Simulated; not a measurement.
# 61SiO₂–13Al₂O₃–13Li₂O–13Na₂O (mol %) glass: pair distribution functions

A 61SiO₂–13Al₂O₃–13Li₂O–13Na₂O (mol %) glass at 2.59 g/cm³. 101 atoms were held at 4000 K as a melt, then quenched to 300 K at 20 K/ps, with the pair potential of Pedone and co-workers (2006). After that the atoms were relaxed with PBE in the fixed cell. At this density PBE finds a pressure of 1.7 GPa: the cell would rather grow. g(r) compares the number of pairs at each distance with that of a uniform spread of atoms, here smoothed by 0.05 Å. Other pairs aren't drawn.

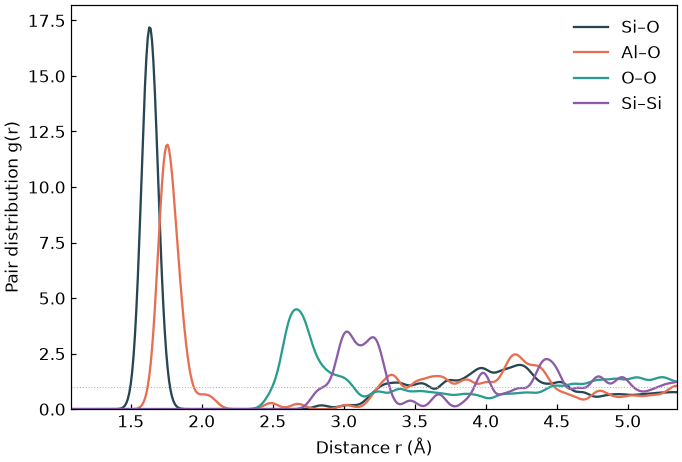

The Si–O bonds average 1.64 Å, with a spread of 0.03 Å, and no Si–O pair lies between 1.73 and 2.82 Å, so neighbours can be counted without a choice of cutoff: every Si atom has four. The first O–O peak is at 2.67 Å, 1.63 times the bond length; in a regular tetrahedron the edge is 1.63 times the distance from the centre to a corner. The Al–O bonds average 1.79 Å, with a spread of 0.08 Å. Any cutoff between 2.07 and 2.48 Å counts the same neighbours: 4.12 for each Al atom on average. Real glass of this kind has fewer aluminium atoms without exactly four oxygens; some of these come from the fast quench. The curves end at 5.4 Å, half the width of the periodic box.

Values given without a source come from calculations.

Measured cost: 2.5 min on 4 threads of Arm Neoverse V1, shared host (relaxation of atoms, PBE, Na8Li8Al8Si19O58, 101 atoms, k-mesh 1×1×1, cutoff 420 eV).
